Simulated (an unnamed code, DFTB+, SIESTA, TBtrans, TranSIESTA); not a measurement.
# Transport through 1,3-diethynylbenzene between two C chains (relaxed at zero bias, lead layers held), part 2 of 5

Which level of theory is enough for the transmission of 1,3-diethynylbenzene between two C chains (relaxed at zero bias, lead layers held)? The current runs along the third cell vector; the first and last atoms are layers of the leads.

SIESTA 5.4.2, the unnamed code, TranSIESTA 5.4.2, TBtrans 5.4.2 and DFTB+ 25.1 with libNEGF; PBE, numerical atomic orbitals (DZP), PseudoDojo norm-conserving files converted to PSML; other levels are named step by step (the session's first sound run).

So far. Step 2 (Relaxing the channel): The path lists 17 of the run's 18 geometries; the energy of the last one is missing from the table. From the first geometry to the last the energy changes by -1.13 eV.

## (4) One principal layer of the lead

This step: PBE, numerical atomic orbitals (DZP), PseudoDojo norm-conserving files converted to PSML; periodic bulk run (SIESTA 5.4.2).

System of this step: principal layer of the lead. The cell holds 6 atoms: 6 C. Its edges and angles: a = 16.400 Å, b = 9.000 Å, c = 7.680 Å, α = 90.0°, β = 90.0°, γ = 90.0°. Vacuum lies along a and b. The structure's axis is c.

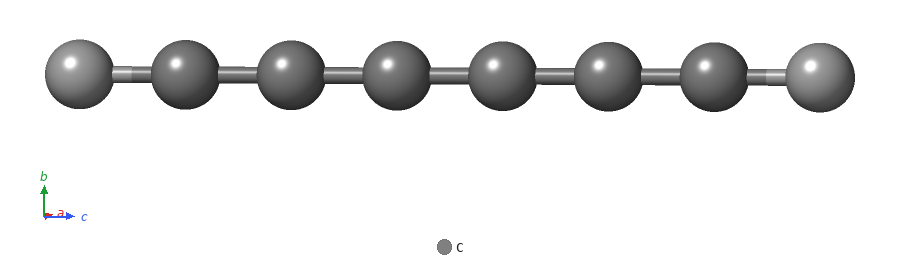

The cell of this step (carbon grey). Some periodic images of atoms are drawn too.

First the electrode alone: a periodic run of one principal layer, saved for the self-energies. Its Fermi level is the reference for all that follows.

The input, ELEC.fdf:

```
SystemLabel ELEC
NumberOfAtoms 6
NumberOfSpecies 2
%block ChemicalSpeciesLabel
  1 6 C
  2 1 H
%endblock ChemicalSpeciesLabel
LatticeConstant 1.0 Ang
%block LatticeVectors
  16.399777 0.000000 0.000000
  0.000000 9.000000 0.000000
  0.000000 0.000000 7.680000
%endblock LatticeVectors
AtomicCoordinatesFormat Ang
%block AtomicCoordinatesAndAtomicSpecies
  8.199889 4.500000 0.640000 1
  8.199889 4.500000 1.920000 1
  8.199889 4.500000 3.200000 1
  8.199889 4.500000 4.480000 1
  8.199889 4.500000 5.760000 1
  8.199889 4.500000 7.040000 1
%endblock AtomicCoordinatesAndAtomicSpecies
XC.Functional GGA
XC.Authors PBE
PAO.BasisSize DZP
PAO.EnergyShift 0.01 Ry
PAO.SplitNorm 0.15
Mesh.Cutoff 250 Ry
ElectronicTemperature 300 K
Spin non-polarized
MaxSCFIterations 200
SCF.MustConverge true
SCF.DM.Tolerance 0.0001
SCF.H.Tolerance 0.001 eV
SCF.Mixer.Method Pulay
SCF.Mixer.Weight 0.1
SCF.Mixer.History 10
WriteMullikenPop 1
%block kgrid.MonkhorstPack
  1 0 0 0.0
  0 1 0 0.0
  0 0 40 0.0
%endblock kgrid.MonkhorstPack
Diag.ParallelOverK true
TS.HS.Save true
TS.DE.Save true
```

Launch:

```sh
$ OMP_NUM_THREADS=1 mpirun -n 2 siesta ELEC.fdf > dzp.lead.out
```

Log:

```text
[set-up: chosen lines alone; mixer, timer, moment and ruler lines and repeats of a warning are left out throughout]
                           *  WELCOME TO SIESTA  *
reinit: Reading from file ELEC.fdf
reinit: System Label: ELEC
%block PAO.Basis                 # Define Basis set
# WARNING: This information might be incomplete!
C                     2                    # Species label, number of l-shells
 n=2   0   2                         # n, l, Nzeta
   4.484      3.048
   1.000      1.000
 n=2   1   2 P   1                   # n, l, Nzeta, Polarization, NzetaPol
   5.436      3.692
   1.000      1.000
H                     1                    # Species label, number of l-shells
 n=1   0   2 P   1                   # n, l, Nzeta, Polarization, NzetaPol
   5.233      3.529
   1.000      1.000
%endblock PAO.Basis
siesta: System type = chain
initatomlists: Number of atoms, orbitals, and projectors:      6    78    48
redata: Spin configuration                          = none
redata: Mesh Cutoff                                 =   250.0000 Ry
redata: Max. number of SCF Iter                     =      200
Total number of electrons:    24.000000
siesta: k-grid: Number of k-points = 21
Attempting to read DM from file... Failed...
InitMesh: MESH = 160 x 90 x 80 = 1152000
InitMesh: Mesh cutoff (required, used) =   250.000   263.067 Ry
[...]
iscf     Eharris(eV)        E_KS(eV)     FreeEng(eV)     dDmax    Ef(eV) dHmax(eV)
   scf:    1     -981.217897     -973.692776     -973.696462  1.930715 -6.344980  3.856762
   scf:    2     -973.997901     -973.847394     -973.851079  0.010754 -6.099084  3.277772
   scf:    3     -974.534987     -974.262699     -974.266380  0.067537 -4.743850  0.082919
   scf:    4     -974.116925     -974.200850     -974.204533  0.031212 -5.405628  1.294426
   scf:    5     -974.304262     -974.263126     -974.266807  0.028283 -4.821253  0.020334
mix: Pulay -- inversion failed, > SVD [rank/size] 2 / 4
   scf:    6     -974.263147     -974.263139     -974.266820  0.000470 -4.811556  0.000458
   scf:    7     -974.263139     -974.263139     -974.266820  0.000014 -4.811599  0.000470
SCF Convergence by DM+H criterion
max |DM_out - DM_in|         :     0.0000139222
max |H_out - H_in|      (eV) :     0.0004695715
SCF cycle converged after 7 iterations
[...]
siesta: E_KS(eV) =             -974.2631
[...]
Max    0.004545    constrained
[...]
siesta: Final energy (eV):
siesta:  Band Struct. =    -314.039023
siesta:       Kinetic =     656.701396
siesta:       Hartree =    1730.465428
siesta:         Edftu =       0.000000
siesta:       Eso     =       0.000000
siesta:    Ext. field =       0.000000
siesta:         Exch. =    -314.770031
siesta:         Corr. =     -28.551819
siesta:     Bulk bias =       0.000000
siesta:   Exch.-corr. =    -343.321850
siesta:  Ion-electron =   -4058.113647
siesta:       Ion-ion =    1040.005533
siesta:       Ekinion =       0.000000
siesta: D3 dispersion =       0.000000
siesta:         Total =    -974.263139
siesta:         Fermi =      -4.811599
[...]
WARNING: BASIS_ENTHALPY and BASIS_HARRIS_ENTHALPY files are deprecated. They will be removed in future releases.
[...]
Mulliken Atomic Populations:
Atom #   charge [q] valence [e]  Species
     1     0.000021    3.999979  C
     2    -0.000042    4.000042  C
     3     0.000021    3.999979  C
     4     0.000021    3.999979  C
     5    -0.000042    4.000042  C
     6     0.000021    3.999979  C
--------------------
 Total     0.000000
[...]
Job completed
Job completed
```

This step gave:

- free energy: -974.2668 eV
- Fermi energy: -4.812 eV
- orbitals: 78
- largest coupling past the next principal layer: 0 eV

SIESTA lists orbital radii in bohr. The longest on the lead's atoms, 5.44 bohr, is 2.88 Å, so two such orbitals overlap up to 5.75 Å; the nearest atoms of layers two apart are 8.96 Å apart. The projectors of the pseudopotentials let the Hamiltonian reach a little farther than the overlap.

A principal layer may touch only the next one. The stored Hamiltonian has no element past the next layer.

## (5) Self-consistent junction, 0 V, case PBE, DZP

This step: PBE, numerical atomic orbitals (DZP), PseudoDojo norm-conserving files converted to PSML; open system by non-equilibrium Green functions (TranSIESTA 5.4.2).

System of this step: 1,3-diethynylbenzene between two C chains as built, then relaxed. The cell holds 30 atoms: 26 C and 4 H. Its edges and angles: a = 16.400 Å, b = 9.000 Å, c = 28.956 Å, α = 90.0°, β = 90.0°, γ = 90.0°. Regions: left electrode layer, 6 atoms (6 C); scattering region, 18 atoms (14 C and 4 H); right electrode layer, 6 atoms (6 C). Vacuum lies along a and b. The structure's axis is c.

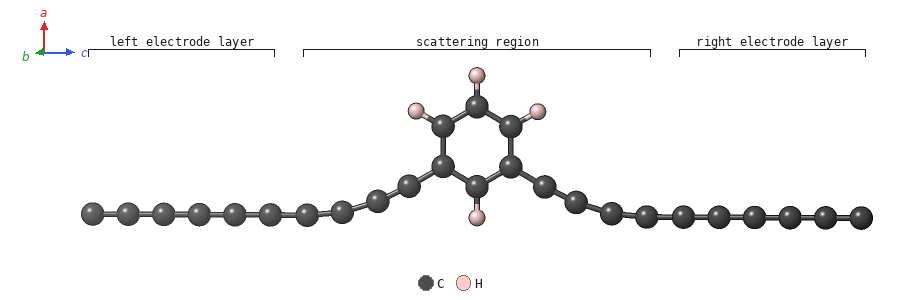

The cell of this step (carbon dark grey, hydrogen pink).

The scattering region is made self-consistent with the leads attached; the density comes from a contour in the complex plane, and the charge is free to flow in or out.

The input, DEV.fdf:

```
SystemLabel DEV
NumberOfAtoms 30
NumberOfSpecies 2
%block ChemicalSpeciesLabel
  1 6 C
  2 1 H
%endblock ChemicalSpeciesLabel
LatticeConstant 1.0 Ang
%block LatticeVectors
  16.399777 0.000000 0.000000
  0.000000 9.000000 0.000000
  0.000000 0.000000 28.955640
%endblock LatticeVectors
AtomicCoordinatesFormat Ang
%block AtomicCoordinatesAndAtomicSpecies
  8.199889 4.500000 0.640000 1
  8.199889 4.500000 1.920000 1
  8.199889 4.500000 3.200000 1
  8.199889 4.500000 4.480000 1
  8.199889 4.500000 5.760000 1
  8.199889 4.500000 7.040000 1
  8.197145 4.500000 8.363791 1
  8.306788 4.500000 9.626562 1
  8.702208 4.500000 10.906903 1
  9.248108 4.500000 12.035008 1
  11.922635 4.500000 12.287553 2
  9.957593 4.500000 13.256602 1
  11.387652 4.500000 13.256837 1
  13.195710 4.500000 14.477818 2
  12.087597 4.500000 14.477817 1
  9.242419 4.500000 14.477811 1
  8.136026 4.500000 14.477820 2
  11.387664 4.500000 15.698807 1
  9.957602 4.500000 15.699020 1
  11.922633 4.500000 16.668079 2
  9.248092 4.500000 16.920660 1
  8.702206 4.500000 18.048729 1
  8.306793 4.500000 19.328981 1
  8.197132 4.500000 20.591937 1
  8.199889 4.500000 21.915640 1
  8.199889 4.500000 23.195640 1
  8.199889 4.500000 24.475640 1
  8.199889 4.500000 25.755640 1
  8.199889 4.500000 27.035640 1
  8.199889 4.500000 28.315640 1
%endblock AtomicCoordinatesAndAtomicSpecies
XC.Functional GGA
XC.Authors PBE
PAO.BasisSize DZP
PAO.EnergyShift 0.01 Ry
PAO.SplitNorm 0.15
Mesh.Cutoff 250 Ry
ElectronicTemperature 300 K
Spin non-polarized
MaxSCFIterations 200
SCF.MustConverge true
SCF.DM.Tolerance 0.002
SCF.H.Tolerance 0.03 eV
TS.SCF.DM.Tolerance 0.0001
TS.SCF.H.Tolerance 2.205e-04 Ry
SCF.Mixer.Method Pulay
SCF.Mixer.Weight 0.1
SCF.Mixer.History 10
WriteMullikenPop 1
%block kgrid.MonkhorstPack
  1 0 0 0.0
  0 1 0 0.0
  0 0 6 0.0
%endblock kgrid.MonkhorstPack
%block TS.Elecs
  Left
  Right
%endblock TS.Elecs
%block TS.Elec.Left
  HS ELEC.TSHS
  DM-init bulk
  chemical-potential Left
  semi-inf-direction -A3
  electrode-position 1
  bulk true
  Eta 0.0001 eV
  Out-of-core true
  tbt.Out-of-core false
%endblock TS.Elec.Left
%block TS.Elec.Right
  HS ELEC.TSHS
  DM-init bulk
  chemical-potential Right
  semi-inf-direction +A3
  electrode-position end -1
  bulk true
  Eta 0.0001 eV
  Out-of-core true
  tbt.Out-of-core false
%endblock TS.Elec.Right
%block TS.ChemPots
  Left
  Right
%endblock TS.ChemPots
%block TS.ChemPot.Left
  mu V/2
  contour.eq
    begin
      C-Left
      T-Left
    end
%endblock TS.ChemPot.Left
%block TS.Contour.C-Left
  part circle
  from -30.0 eV + V/2 to -10 kT + V/2
  points 25
  method g-legendre
%endblock TS.Contour.C-Left
%block TS.Contour.T-Left
  part tail
  from prev to inf
  points 10
  method g-fermi
%endblock TS.Contour.T-Left
%block TS.ChemPot.Right
  mu -V/2
  contour.eq
    begin
      C-Right
      T-Right
    end
%endblock TS.ChemPot.Right
%block TS.Contour.C-Right
  part circle
  from -30.0 eV - V/2 to -10 kT - V/2
  points 25
  method g-legendre
%endblock TS.Contour.C-Right
%block TS.Contour.T-Right
  part tail
  from prev to inf
  points 10
  method g-fermi
%endblock TS.Contour.T-Right
TS.Elecs.Neglect.Principal true
TS.Contours.Eq.Pole 2.5 eV
%block TS.Contours.nEq
  neq
%endblock TS.Contours.nEq
%block TS.Contour.nEq.neq
  part line
  from -|V|/2 - 5 kT to |V|/2 + 5 kT
  delta 0.02 eV
  method mid-rule
%endblock TS.Contour.nEq.neq
SaveElectrostaticPotential true
DM.UseSaveDM true
SolutionMethod transiesta
TS.Voltage 0 eV
TS.SCF.dQ.Converge false
TS.Contours.nEq.Eta 0.005 eV
```

Launch:

```sh
$ OMP_NUM_THREADS=1 mpirun -n 2 siesta DEV.fdf > dzp.scf0.out
```

Log:

```text
[set-up: chosen lines alone; mixer, timer, moment and ruler lines and repeats of a warning are left out throughout]
                           *  WELCOME TO SIESTA  *
reinit: Reading from file DEV.fdf
reinit: System Label: DEV
# WARNING: This information might be incomplete!
siesta: System type = chain
initatomlists: Number of atoms, orbitals, and projectors:     30   358   228
redata: Spin configuration                          = none
redata: Mesh Cutoff                                 =   250.0000 Ry
redata: Max. number of SCF Iter                     =      200
Total number of electrons:   108.000000
siesta: k-grid: Number of k-points = 4
ts: Voltage                                         =    0.0000 Volts
ts: Electronic temperature                          =  300.000000 K
ts: Solution method                                 =    BTD
ts:           >> Electrodes <<
ts: >> Left
ts:   Semi-infinite direction for electrode         = negative wrt. E3
ts:   Chemical shift                                =    0.000000 eV
ts:   Electronic temperature                        =  300.000000 K
ts:   Bulk H, S in electrode region                 =    T
ts: >> Right
ts:   Semi-infinite direction for electrode         = positive wrt. E3
ts:   Chemical shift                                =    0.000000 eV
ts:   Electronic temperature                        =  300.000000 K
ts:   Bulk H, S in electrode region                 =    T
ts:            >> Residual contour <<
ts:    Number of poles                              =   16
ts:          >> Equilibrium contour <<
 Left principal cell is perfect!
 Right principal cell is perfect!
Attempting to read DM, EDM from TSDE file... Failed...
Attempting to read DM from file... Failed...
transiesta: Initialization run using siesta
InitMesh: MESH = 160 x 90 x 288 = 4147200
InitMesh: Mesh cutoff (required, used) =   250.000   263.067 Ry
[...]
iscf     Eharris(eV)        E_KS(eV)     FreeEng(eV)     dDmax    Ef(eV) dHmax(eV)
   scf:    1    -4319.099414    -4288.140426    -4288.140426  1.943876 -6.184087  4.769566
   scf:    2    -4290.253511    -4289.308352    -4289.308352  0.021644 -5.981389  3.545655
   scf:    3    -4290.133053    -4289.726235    -4289.726235  0.010047 -5.847257  3.187834
   scf:    4    -4292.417452    -4291.413400    -4291.413400  0.083182 -4.699131  0.540104
   scf:    5    -4291.471547    -4291.447961    -4291.447961  0.006393 -4.678421  0.300503
   scf:    6    -4291.464365    -4291.457812    -4291.457812  0.004326 -4.643675  0.186304
   scf:    7    -4291.459321    -4291.459043    -4291.459043  0.002621 -4.681877  0.176313
   scf:    8    -4291.462168    -4291.460974    -4291.460975  0.003259 -4.657254  0.062337
   scf:    9    -4291.461419    -4291.461265    -4291.461266  0.001032 -4.672153  0.018688
SCF Convergence by DM+H criterion
max |DM_out - DM_in|         :     0.0010316650
max |H_out - H_in|      (eV) :     0.0186881708
SCF cycle converged after 9 iterations
[...]
*  WELCOME TO TRANSIESTA  *
[...]
transiesta: Initializing bulk DM in electrodes.
[...]
transiesta: Charge distribution, target =    108.00000
Total charge                  [Q]  :    107.83423
Device                        [D]  :     58.41301
Left                          [E1] :    22.36468
Left                 / device [C1] :     1.52818
Right                         [E2] :    22.36468
Right                / device [C2] :     1.52836
Other                         [O]  :      1.63532
Excess charge                [dQ]  : -1.65774E-01
ts-q:         D        E1        C1        E2        C2         dQ
ts-q:    58.090    22.365     1.424    22.365     1.426 -0.696E+00
[...]
iscf     Eharris(eV)        E_KS(eV)     FreeEng(eV)     dDmax    Ef(eV) dHmax(eV)
ts-scf:    1    -5494.241406    -5506.239813    -5506.239813  0.264185 -4.672153  4.442290
ts-q:    59.181    22.365     1.624    22.365     1.624  0.793E+00
ts-scf:    2    -5549.509005    -5531.034810    -5531.034810  0.914517 -4.672153  5.792770
ts-q:    58.605    22.365     1.613    22.365     1.612  0.194E+00
ts-scf:    3    -5513.755869    -5522.858260    -5522.858260  0.620572 -4.672153  1.685052
ts-q:    58.287    22.365     1.546    22.365     1.549 -0.253E+00
ts-scf:    4    -5507.265539    -5515.365343    -5515.365343  0.235217 -4.672153  1.373392
ts-q:    58.417    22.365     1.586    22.365     1.582 -0.499E-01
ts-scf:    5    -5522.575158    -5519.013060    -5519.013060  0.098770 -4.672153  0.165010
ts-q:    58.535    22.365     1.605    22.365     1.605  0.110E+00
ts-scf:    6    -5524.385679    -5521.728844    -5521.728844  0.106812 -4.672153  1.164315
ts-q:    58.358    22.365     1.570    22.365     1.570 -0.138E+00
ts-scf:    7    -5513.153272    -5517.542521    -5517.542521  0.137403 -4.672153  0.532250
ts-q:    58.443    22.365     1.590    22.365     1.590 -0.119E-01
ts-scf:    8    -5521.992058    -5519.781885    -5519.781885  0.069665 -4.672153  0.354003
ts-q:    58.413    22.365     1.584    22.365     1.584 -0.552E-01
ts-scf:    9    -5518.223546    -5519.008217    -5519.008217  0.026740 -4.672153  0.049794
ts-q:    58.407    22.365     1.582    22.365     1.583 -0.632E-01
ts-scf:   10    -5518.680089    -5518.844820    -5518.844820  0.007907 -4.672153  0.029412
ts-q:    58.398    22.365     1.581    22.365     1.581 -0.755E-01
ts-scf:   11    -5518.399978    -5518.623492    -5518.623492  0.008367 -4.672153  0.111960
ts-q:    58.413    22.365     1.584    22.365     1.584 -0.546E-01
ts-scf:   12    -5519.355913    -5518.988913    -5518.988913  0.011688 -4.672153  0.041428
ts-q:    58.407    22.365     1.583    22.365     1.583 -0.631E-01
ts-scf:   13    -5518.689114    -5518.839690    -5518.839690  0.004821 -4.672153  0.020091
ts-q:    58.409    22.365     1.583    22.365     1.583 -0.606E-01
ts-scf:   14    -5518.926475    -5518.882922    -5518.882922  0.001427 -4.672153  0.001194
ts-q:    58.409    22.365     1.583    22.365     1.583 -0.605E-01
ts-scf:   15    -5518.886127    -5518.884518    -5518.884518  0.000042 -4.672153  0.000519
SCF Convergence by DM+H criterion
max |DM_out - DM_in|         :     0.0000423797
max |H_out - H_in|      (eV) :     0.0005187798
     Q(TS) - Q(dev)          :    -0.0604577938
SCF cycle converged after 15 iterations
[...]
siesta: E_KS(eV) =            -4290.9644
[...]
Max    0.895908    constrained
[...]
Max    0.170109    constrained
[...]
transiesta: Charge distribution, target =    108.00000
Total charge                  [Q]  :    107.93954
Device                        [D]  :     58.40871
Left                          [E1] :    22.36468
Left                 / device [C1] :     1.58302
Right                         [E2] :    22.36468
Right                / device [C2] :     1.58312
Other                         [O]  :      1.63532
Excess charge                [dQ]  : -6.04578E-02
[...]
siesta: Final energy (eV):
siesta:  Band Struct. =   -1402.936154
siesta:       Kinetic =    2901.041878
siesta:       Hartree =    8353.074586
siesta:         Edftu =       0.000000
siesta:       Eso     =       0.000000
siesta:    Ext. field =       0.000000
siesta:         Exch. =   -1398.470311
siesta:         Corr. =    -127.452079
siesta:     Bulk bias =       0.000000
siesta:   Exch.-corr. =   -1525.922390
siesta:  Ion-electron =  -19341.508722
siesta:       Ion-ion =    5322.350282
siesta:       Ekinion =       0.000000
siesta: D3 dispersion =       0.000000
siesta:         Total =   -4290.964366
ts:         E-dN  =       0.000000
ts:     Band Stru =    -809.416196
ts:       Kinetic =    1610.699463
ts:      Ion-elec =  -19279.086459
ts:         Total =   -5518.884518
siesta:         Fermi =      -4.672153
siesta: Atomic forces (eV/Ang):
siesta:      1    0.000024   -0.000000   -0.005664
siesta:      2    0.000032   -0.000000   -0.005364
siesta:      3    0.000028    0.000000   -0.023538
siesta:      4   -0.000931    0.000000   -0.073005
siesta:      5    0.012797    0.000000    0.265602
siesta:      6   -0.159493    0.000000    0.895908
siesta:      7   -0.048444    0.000000    0.153076
siesta:      8    0.057302   -0.000000    0.158075
siesta:      9    0.008994    0.000000   -0.102815
siesta:     10    0.049176    0.000000    0.054376
siesta:     11    0.021148    0.000000   -0.009206
siesta:     12    0.002222   -0.000000   -0.011879
siesta:     13    0.028763    0.000000    0.003617
siesta:     14    0.022497   -0.000000   -0.000044
siesta:     15    0.042016    0.000000    0.000149
siesta:     16    0.009592   -0.000000    0.000289
siesta:     17   -0.006166   -0.000000   -0.000021
siesta:     18    0.028161    0.000000   -0.004375
siesta:     19    0.001153    0.000000    0.013890
siesta:     20    0.021439   -0.000000    0.009691
siesta:     21    0.052288   -0.000000   -0.060826
siesta:     22    0.008330   -0.000000    0.103290
siesta:     23    0.054642    0.000000   -0.139825
siesta:     24   -0.047247   -0.000000   -0.170109
siesta:     25   -0.159374    0.000000   -0.893698
siesta:     26    0.012821   -0.000000   -0.265184
siesta:     27   -0.000931   -0.000000    0.072963
siesta:     28    0.000028    0.000000    0.023553
siesta:     29    0.000032   -0.000000    0.005395
siesta:     30    0.000024    0.000000    0.005696
siesta: ----------------------------------------
siesta:    Tot    0.010922    0.000000    0.000018
[...]
WARNING: BASIS_ENTHALPY and BASIS_HARRIS_ENTHALPY files are deprecated. They will be removed in future releases.
[...]
Mulliken Atomic Populations:
Atom #   charge [q] valence [e]  Species
     1     0.000021    3.999979  C
     2    -0.000042    4.000042  C
     3     0.000024    3.999976  C
     4    -0.000830    4.000830  C
     5    -0.016444    4.016444  C
     6     0.043418    3.956582  C
     7    -0.030080    4.030080  C
     8    -0.013990    4.013990  C
     9    -0.012320    4.012320  C
    10    -0.007352    4.007352  C
    11    -0.211803    1.211803  H
    12     0.076161    3.923839  C
    13     0.213841    3.786159  C
    14    -0.209655    1.209655  H
    15     0.231822    3.768178  C
    16     0.171489    3.828511  C
    17    -0.214391    1.214391  H
    18     0.213842    3.786158  C
    19     0.076174    3.923826  C
    20    -0.211805    1.211805  H
    21    -0.007350    4.007350  C
    22    -0.012302    4.012302  C
    23    -0.013982    4.013982  C
    24    -0.030086    4.030086  C
    25     0.043336    3.956664  C
    26    -0.016413    4.016413  C
    27    -0.000830    4.000830  C
    28     0.000024    3.999976  C
    29    -0.000042    4.000042  C
    30     0.000021    3.999979  C
--------------------
 Total     0.060458
[...]
dhscf: Vacuum level (max, mean) =   -0.048618   -0.182993 eV
[...]
Job completed
Job completed
```

Numbers from this step:

- orbitals: 358
- excess charge of the open region: -0.0605 e

The open region is not held to a fixed charge; it ends 0.060 electron under neutrality, which can shift levels.

(Part 2 of 5 ends here.)

[Logs are printed without paths, hosts, clocks, repeated set-up lines and the standing remarks that a program may print on its own settings, such as how far it seeks lower states.]

[Hosts, paths, dates, database ids (printed as entryN), source tags and the programs' standing remarks are cut or masked in the printed files.]

[The hand estimate by Mott's formula is printed only where it lies within 25 % of the full integral.]
